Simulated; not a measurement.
# The MXene Ti₃C₂S₂: bands and energy distribution curves

The MXene sheet Ti₃C₂S₂, relaxed in the plane (a = 3.081 Å in the plane). On the left, the states along lines of the zone; on the right, cuts at fixed wave vector, each scaled to its own maximum. Calculated with the LDA functional (a plane-wave cutoff of 420 eV and 18 × 18 × 1 k-points). Zero is the Fermi level.

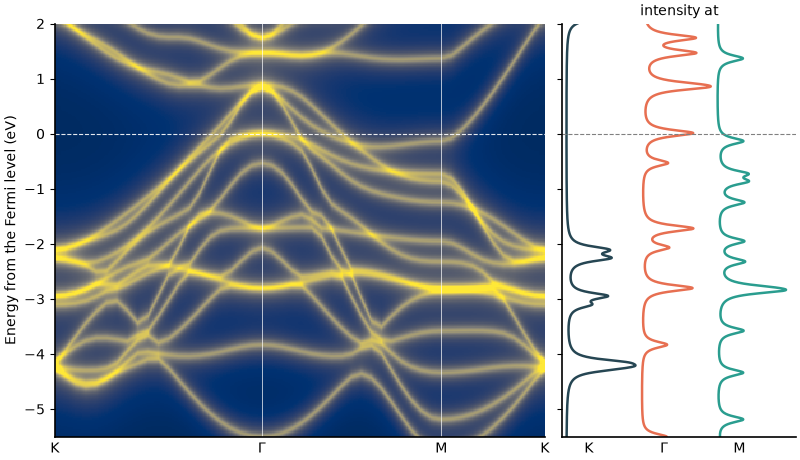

Bands cross the Fermi level on this path, so the sheet is a metal in this calculation. Read downwards, the filled peaks at M begin at −0.14, −0.73 and −0.86 eV.

For this picture levels are drawn 140 meV wide (full width at half height), and joined by number between the computed points, so a crossing can look like a narrow gap; bright means much weight. The map holds no matrix elements and no lifetime beyond the drawn width, so a measured spectrum would differ in brightness. Photoemission itself sees only the part below zero. Spin–orbit coupling is left out.

Cost of the run (SCF, states at listed k-points, fields at the nuclei and DOS, LDA, Ti3C2S2, 7 atoms, k-mesh 18×18×1, cutoff 420 eV): 10 s of wall time on 4 threads of Arm Neoverse V2, shared host.
